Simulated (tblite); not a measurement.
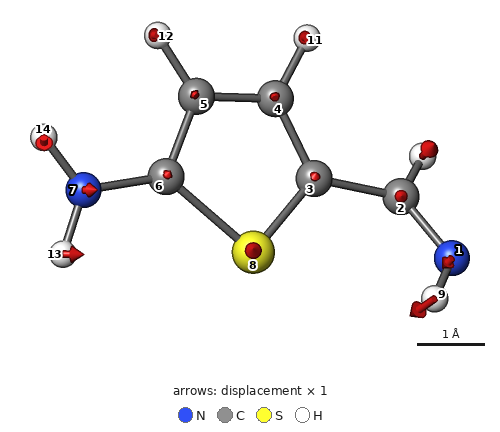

This is a relaxation of C5H6N2S. The starting structure is drawn; red arrows show the displacements, at their true length. The two geometries are superimposed by the best rigid fit.

A ball-and-stick model, seen at a tilt.

Level of theory: GFN2-xTB geometry optimisation, gas phase (tblite 0.8.0). 

**Which element moves most?**

Hydrogen: up to 0.64 Å, against 0.34 Å for sulfur.

**Describe the change and its energy.**

An H atom moves most after the best rigid fit: 0.64 Å. Largest moves by element: H 0.64 Å, S 0.34 Å, N 0.26 Å, C 0.20 Å. Near-neighbour distances that change, for instance: C–S 1.598 → 1.755 Å, C–S 1.815 → 1.732 Å, C–N 1.444 → 1.369 Å, C–C 1.342 → 1.401 Å. Bond angles that change, for instance: N–C–S 132.2° → 120.4°, C–C–S 103.0° → 111.8°, C–N–H 121.9° → 114.1°. Groups turn about C–C by about 30°. Over 65 geometry steps the energy falls by 120.7 kJ/mol.

The GFN2-xTB geometry optimisation behind this (14 atoms in its input) took 0.25 s on one thread of AMD EPYC 9R45, with a peak memory of 0.18 GiB. The host was shared, so the time is rough.
